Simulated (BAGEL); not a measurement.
# HF/3-21G (density fitting with cc-pvqz-jkfit) run of CBrCl3 (bromotrichloromethane)

Aim: the vertical singlet–triplet gap of CBrCl3 (bromotrichloromethane) at HF/3-21G (density fitting with cc-pvqz-jkfit), from 2 runs. 

The calculation is run with BAGEL 1.2.2.

2 further runs of the same task are left out: 1 that didn't finish, 1 set aside as unsound or not needed.

**1. The system as given**

CBrCl3 has 5 atoms, charge 0, and is taken as a singlet. As SMILES, `ClC(Cl)(Cl)Br`. The shape is that of a PBE0-D4/def2-TZVP optimisation.

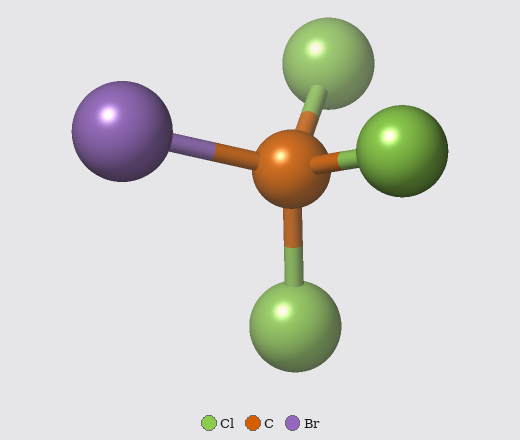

The structure, seen from a chosen angle (chlorine green, carbon orange, bromine purple).

**2. The energy at HF/3-21G (density fitting with cc-pvqz-jkfit)**

The input, job.json:

```json
{ "bagel" : [

{
  "title" : "molecule",
  "basis" : "3-21g",
  "df_basis" : "cc-pvqz-jkfit",
  "angstrom" : true,
  "geometry" : [
    { "atom" : "Cl", "xyz" : [    0.187020,   -0.494770,    1.692190 ] },
    { "atom" : "C", "xyz" : [   -0.024570,   -0.031530,    0.008500 ] },
    { "atom" : "Cl", "xyz" : [   -1.695240,    0.443310,   -0.269970 ] },
    { "atom" : "Cl", "xyz" : [    0.388290,   -1.386010,   -1.035110 ] },
    { "atom" : "Br", "xyz" : [    1.144500,    1.469020,   -0.395610 ] }
  ]
},
{ "title" : "hf" },
{ "title" : "print", "file" : "orbitals.molden", "orbitals" : true }

]}
```

On the command line:

```bash
BAGEL_NUM_THREADS=1 BAGEL job.json > job.out
```

The program printed:

```text
* using 1 threads per process

  ===============================================================
  ===============================================================

  *** Geometry ***

  { "atom" : "Cl", "xyz" : [      0.353417,     -0.934980,      3.197776 ] },
  { "atom" : "C", "xyz" : [     -0.046431,     -0.059583,      0.016063 ] },
  { "atom" : "Cl", "xyz" : [     -3.203539,      0.837734,     -0.510169 ] },
  { "atom" : "Cl", "xyz" : [      0.733762,     -2.619179,     -1.956074 ] },
  { "atom" : "Br", "xyz" : [      2.162792,      2.776045,     -0.747595 ] },

  Number of auxiliary basis functions:      768

  Since a DF basis is specified, we compute 2- and 3-index integrals:
    o Being stored without compression. Storage requirement is 0.030 GB

  Number of basis functions:       70
  Number of electrons      :       92

    * METHOD: MOLECULE                             0.59

  *** RHF ***

  === Nuclear Repulsion ===
   621.2869001058

      * DIIS with orbital gradients will be used.

  === RHF iteration (3-21g) ===
      0      -3969.32049367          0.01925432           0.24
      1      -3969.41624304          0.01614834           0.22
      2      -3969.51899018          0.00077571           0.22
      3      -3969.52020015          0.00016073           0.23
      4      -3969.52026103          0.00003950           0.23
      5      -3969.52026256          0.00000650           0.23
      6      -3969.52026261          0.00000120           0.23
      7      -3969.52026261          0.00000049           0.23
      8      -3969.52026261          0.00000010           0.23
      9      -3969.52026261          0.00000003           0.23
     10      -3969.52026261          0.00000001           0.22
    * SCF iteration converged.

    * Permanent dipole moment:
           (   -0.174013,    -0.223368,     0.060140) a.u.

    * METHOD: HF                                   2.85

    * METHOD: PRINT                                0.01

  ===============================================================
```

It took 3.6 s on 1 thread of Arm Neoverse V1, shared host; peak memory 0.18 GiB.

**3. The triplet**

The input, hf.json:

```json
{ "bagel": [

{
  "title": "molecule",
  "basis": "3-21g",
  "df_basis": "cc-pvqz-jkfit",
  "angstrom": "true",
  "geometry": [
    { "atom": "Cl", "xyz": [    0.187020,   -0.494770,    1.692190 ] },
    { "atom": "C", "xyz": [   -0.024570,   -0.031530,    0.008500 ] },
    { "atom": "Cl", "xyz": [   -1.695240,    0.443310,   -0.269970 ] },
    { "atom": "Cl", "xyz": [    0.388290,   -1.386010,   -1.035110 ] },
    { "atom": "Br", "xyz": [    1.144500,    1.469020,   -0.395610 ] }
  ]
},
{ "title": "uhf", "nopen": 2 },
{ "title": "print", "file": "orbitals.molden", "orbitals": "true" }

]}
```

On the command line:

```bash
BAGEL_NUM_THREADS=1 BAGEL hf.json > hf.out
```

The program printed:

```text
* using 1 threads per process

  ===============================================================
  ===============================================================

  *** Geometry ***

  { "atom" : "Cl", "xyz" : [      0.353417,     -0.934980,      3.197776 ] },
  { "atom" : "C", "xyz" : [     -0.046431,     -0.059583,      0.016063 ] },
  { "atom" : "Cl", "xyz" : [     -3.203539,      0.837734,     -0.510169 ] },
  { "atom" : "Cl", "xyz" : [      0.733762,     -2.619179,     -1.956074 ] },
  { "atom" : "Br", "xyz" : [      2.162792,      2.776045,     -0.747595 ] },

  Number of auxiliary basis functions:      768

  Since a DF basis is specified, we compute 2- and 3-index integrals:
    o Being stored without compression. Storage requirement is 0.030 GB

  Number of basis functions:       70
  Number of electrons      :       92

    * METHOD: MOLECULE                             0.60

  *** Open-shell HF ***

  === Nuclear Repulsion ===
   621.2869001058

      * DIIS with orbital gradients will be used.

  === UHF iteration (3-21g) ===
      0      -3969.18232742          0.02459864           0.46
      1      -3969.27194313          0.01799443           0.46
      2      -3969.31566614          0.01097076           0.44
      3      -3969.33938607          0.00200524           0.44
      4      -3969.35344588          0.00089890           0.44
      5      -3969.35510075          0.00046199           0.44
      6      -3969.35611717          0.00018545           0.46
      7      -3969.35640780          0.00007628           0.45
      8      -3969.35649914          0.00003523           0.46
      9      -3969.35653439          0.00001963           0.43
     10      -3969.35654680          0.00000932           0.44
     11      -3969.35654970          0.00000578           0.42
     12      -3969.35655052          0.00000235           0.42
     13      -3969.35655058          0.00000093           0.44
     14      -3969.35655058          0.00000045           0.44
     15      -3969.35655058          0.00000024           0.45
     16      -3969.35655058          0.00000015           0.44
     17      -3969.35655058          0.00000008           0.46
     18      -3969.35655058          0.00000007           0.44
     19      -3969.35655058          0.00000005           0.43
     20      -3969.35655058          0.00000003           0.44
     21      -3969.35655058          0.00000003           0.44
     22      -3969.35655058          0.00000003           0.45
     23      -3969.35655058          0.00000003           0.42
     24      -3969.35655058          0.00000003           0.42
     25      -3969.35655058          0.00000003           0.40
     26      -3969.35655058          0.00000003           0.42
     27      -3969.35655058          0.00000003           0.44
     28      -3969.35655058          0.00000003           0.46
     29      -3969.35655058          0.00000003           0.46
     30      -3969.35655058          0.00000003           0.46
     31      -3969.35655058          0.00000003           0.47
     32      -3969.35655058          0.00000003           0.46
     33      -3969.35655058          0.00000003           0.44
     34      -3969.35655058          0.00000003           0.45
     35      -3969.35655058          0.00000003           0.45
     36      -3969.35655058          0.00000003           0.45
     37      -3969.35655058          0.00000003           0.46
     38      -3969.35655058          0.00000003           0.45
     39      -3969.35655058          0.00000003           0.44
     40      -3969.35655058          0.00000003           0.43
     41      -3969.35655058          0.00000002           0.44
     42      -3969.35655057          0.00000014           0.44
     43      -3969.35655057          0.00000031           0.45
     44      -3969.35655057          0.00000018           0.45
     45      -3969.35655057          0.00000006           0.44
     46      -3969.35655057          0.00000004           0.44
     47      -3969.35655057          0.00000002           0.45
     48      -3969.35655057          0.00000008           0.45
     49      -3969.35655057          0.00000003           0.45
     50      -3969.35655057          0.00000003           0.47
     51      -3969.35655057          0.00000002           0.46
     52      -3969.35655057          0.00000001           0.46
     53      -3969.35655057          0.00000001           0.43
    * SCF iteration converged.

    * S^2 (UHF) is 2.0087

    * Permanent dipole moment:
           (   -0.614955,    -0.799016,     0.235219) a.u.

    * METHOD: UHF                                 24.28

    * METHOD: PRINT                                0.01

  ===============================================================
```

Wall time 25 s (1 thread of Arm Neoverse V1, shared host); peak memory 0.18 GiB.

**4. What came out**

At HF/3-21G (density fitting with cc-pvqz-jkfit):

| quantity | value |
| --- | --- |
| singlet: total energy | -3969.52026 Eh |
| singlet: dipole moment | 0.74 D |
| singlet: HOMO energy | -11.88 eV |
| singlet: LUMO energy | 1.93 eV |
| singlet: HOMO–LUMO gap | 13.82 eV |
| triplet: total energy | -3969.35655 Eh |
| triplet: dipole moment | 2.63 D |
| triplet: ⟨S²⟩ | 2.009 |
| vertical energy of the triplet above the singlet | 4.455 eV |

What this shows: At this shape the triplet lies 4.45 eV (430 kJ/mol) above the singlet.
